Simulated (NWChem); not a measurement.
## GaH3 (charge +1): single-point calculation

GaH3, charge +1, multiplicity 2, computed with CCSD/STO-3G, UHF (NWChem 7.3.0).

The run did not end well. The geometry is that of the parent species in another charge or spin state. The geometry comes from this level: PBE0-D4/def2-TZVP.

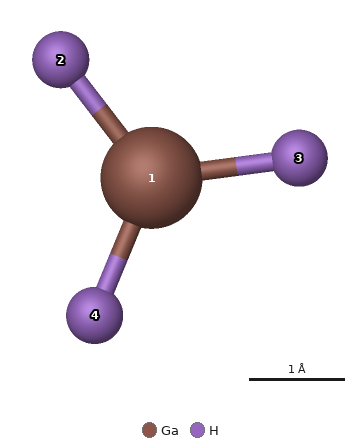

**Figure 1.** The structure as given in the input (ball-and-stick view, seen on its broad side; atoms are numbered from 1 in the order of the input). Sticks mark near contacts. Bond lengths as drawn: Ga–H 1.57 Å.

Input file
```
start job
title "GaH3"
memory stack 880 mb heap 220 mb global 1100 mb
charge 1
geometry units angstrom noautosym nocenter noautoz
 load job.xyz
end
basis "ao basis" spherical bse
 Ga library STO-3G
 H library STO-3G
end
scf
 doublet
 uhf
 thresh 1e-08
 maxiter 80
 print low
end
tce
 scf
 ccsd
 freeze core 9
 maxiter 60
end
task tce energy
```

File job.xyz
```
4
GaH3
Ga     0.013400    -0.014900    -0.004600
H      1.252400     0.343800     0.887700
H     -0.552100    -1.477800    -0.009700
H     -0.658400     1.088700    -0.893700
```

Command:
```bash
nwchem job.nw > job.out
```

What the program printed
```
Northwest Computational Chemistry Package (NWChem) 7.3.0
             --------------------------------------------------------

           Job information
           ---------------

    nwchem branch   = 7.3.0
    use scalapack   = T
    input           = job.nw
    prefix          = job.
    data base       = ./job.db
    status          = startup
    nproc           =        1

           Memory information
           ------------------

    heap     =     28835840 doubles =      220.0 Mbytes
    stack    =    115343357 doubles =      880.0 Mbytes
    global   =    144179200 doubles =     1100.0 Mbytes (distinct from heap & stack)
    total    =    288358397 doubles =     2200.0 Mbytes
    verify   = yes
    hardfail = no

           Directory information
           ---------------------

  0 permanent = .
  0 scratch   = .

                                NWChem Input Module
                                -------------------

                                       GaH3
                                       ----

 Scaling coordinates for geometry "geometry" by  1.889725989
 (inverse scale =  0.529177249)

                             Geometry "geometry" -> ""
                             -------------------------

 Output coordinates in angstroms (scale by  1.889725989 to convert to a.u.)

  No.       Tag          Charge          X              Y              Z
 ---- ---------------- ---------- -------------- -------------- --------------
    1 Ga                  31.0000     0.01340000    -0.01490000    -0.00460000
    2 H                    1.0000     1.25240000     0.34380000     0.88770000
    3 H                    1.0000    -0.55210000    -1.47780000    -0.00970000
    4 H                    1.0000    -0.65840000     1.08870000    -0.89370000

      Atomic Mass
      -----------

      Ga                68.925700
      H                  1.007825

 Effective nuclear repulsion energy (a.u.)      31.9625607263

            Nuclear Dipole moment (a.u.)
            ----------------------------
        X                 Y               Z
 ---------------- ---------------- ----------------
     0.8641716946    -0.9584690214    -0.2991436240

            XYZ format geometry
            -------------------
     4
 geometry
 Ga                    0.01340000    -0.01490000    -0.00460000
 H                     1.25240000     0.34380000     0.88770000
 H                    -0.55210000    -1.47780000    -0.00970000
 H                    -0.65840000     1.08870000    -0.89370000

 ==============================================================================
                                internuclear distances
 ------------------------------------------------------------------------------
       center one      |      center two      | atomic units |  angstroms
 ------------------------------------------------------------------------------
    2 H                |   1 Ga               |     2.96391  |     1.56843
    3 H                |   1 Ga               |     2.96385  |     1.56840
    4 H                |   1 Ga               |     2.96377  |     1.56836
 ------------------------------------------------------------------------------
                         number of included internuclear distances:          3
 ==============================================================================

 ==============================================================================
                                 internuclear angles
 ------------------------------------------------------------------------------
        center 1       |       center 2       |       center 3       |  degrees
 ------------------------------------------------------------------------------
    2 H                |   1 Ga               |   3 H                |   120.00
    2 H                |   1 Ga               |   4 H                |   120.00
    3 H                |   1 Ga               |   4 H                |   120.00
 ------------------------------------------------------------------------------
                            number of included internuclear angles:          3
 ==============================================================================

                      Basis "ao basis" -> "" (spherical)
                      -----
  [basis functions not shown]

 Summary of "ao basis" -> "" (spherical)
 ------------------------------------------------------------------------------
       Tag                 Description            Shells   Functions and Types
 ---------------- ------------------------------  ------  ---------------------
 Ga                          STO-3G                  8       18   4s3p1d
 H                           STO-3G                  1        1   1s

                                 NWChem SCF Module
                                 -----------------

                                       GaH3

  ao basis        = "ao basis"
  functions       =    21
  atoms           =     4
  alpha electrons =    17
  beta  electrons =    16
  charge          =   1.00
  wavefunction    = UHF
  input vectors   = atomic
  output vectors  = ./job.movecs
  use symmetry    = F
  symmetry adapt  = F

 Forming initial guess at       0.0s

 Starting SCF solution at       0.1s

  ga_iter_lsolve: convergence stagnant ... aborting solve

      Calculation failed to converge
      ------------------------------

       Final UHF  results
       ------------------

         Total SCF energy =  -1902.460642359350
      One electron energy =  -2702.732848929823
      Two electron energy =    768.309645844144
 Nuclear repulsion energy =     31.962560726330

                       Sz =      0.5000
                 Sz(Sz+1) =      0.7500
                      S^2 =      0.7507

        Time for solution =     13.7s

 ------------------------------------------------------------------------
 tce energy failed                                                                                  0
 ------------------------------------------------------------------------
 ------------------------------------------------------------------------
  current input line :
    25: task tce energy
 ------------------------------------------------------------------------
 ------------------------------------------------------------------------
 This type of error is most commonly associated with calculations not reaching convergence criteria
 ------------------------------------------------------------------------

0:tce energy failed:Received an Error in Communication
  Errorcode: -1
```

Outcome

| quantity | value |
| --- | --- |
| outcome | not converged |
| basis functions | 21 |
| hardware | 1 thread of Intel Xeon (Sapphire Rapids), 16 GiB of memory available, shared host |
| wall time | 14 s |
| peak memory | 0.098 GiB |

The run did not converge. Its last values are not results. Notes on the run: tce energy failed.
